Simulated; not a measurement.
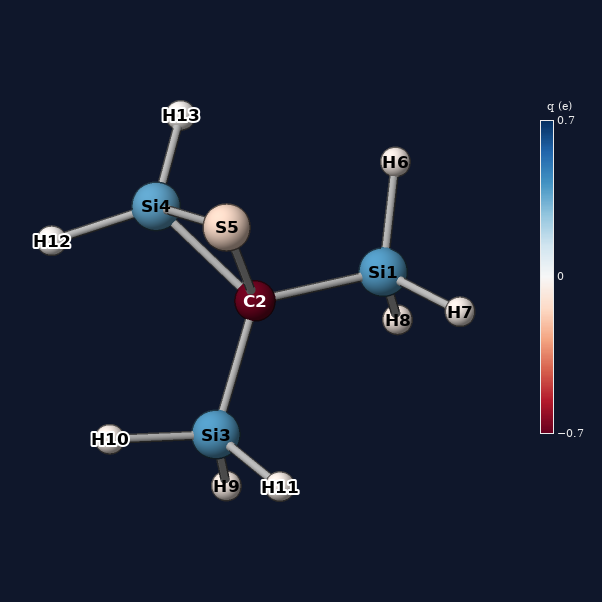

Atoms are coloured by their Mulliken charges. The computed structure is the end point of a PBE-D4/def2-SVP optimisation. No frequency run is at hand to confirm it as a minimum. Properties computed with RKS PBE-D4/def2-SVP.

List the Mulliken charges.

```csv
atom,value (e)
Si1,0.38
C2,−0.67
Si3,0.38
Si4,0.36
S5,−0.13
H6,−0.05
H7,−0.04
H8,−0.05
H9,−0.05
H10,−0.05
H11,−0.04
H12,−0.02
H13,−0.02
```

Mulliken values depend strongly on the basis set and can even reverse the polarity of a bond.

Time and hardware: the run behind this (13 atoms in its input) took 12 s of wall time on 4 threads of Arm Neoverse V2. The host was shared, so the time is rough. The program was a development build.
